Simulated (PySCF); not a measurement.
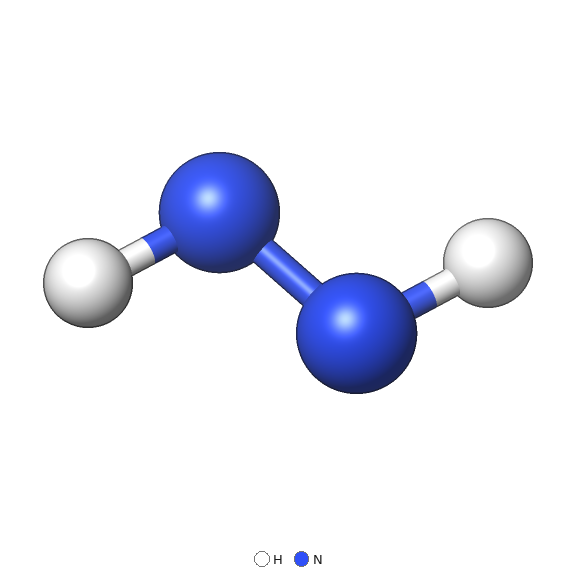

The geometry was computed by an optimisation with PBE0-D3(BJ)/def2-SVP. No frequency run is at hand to confirm it as a minimum. Properties computed with PBE0-D3(BJ)/def2-SVP, gas phase (PySCF 2.14.0).

Give the rotational constants at this level.

Answer. 300.847, 40.030, 35.329 GHz.

Time and hardware: the PBE0-D3(BJ)/def2-SVP geometry optimisation behind this (4 atoms in its input) needed 1.3 s on one thread (processor not recorded).
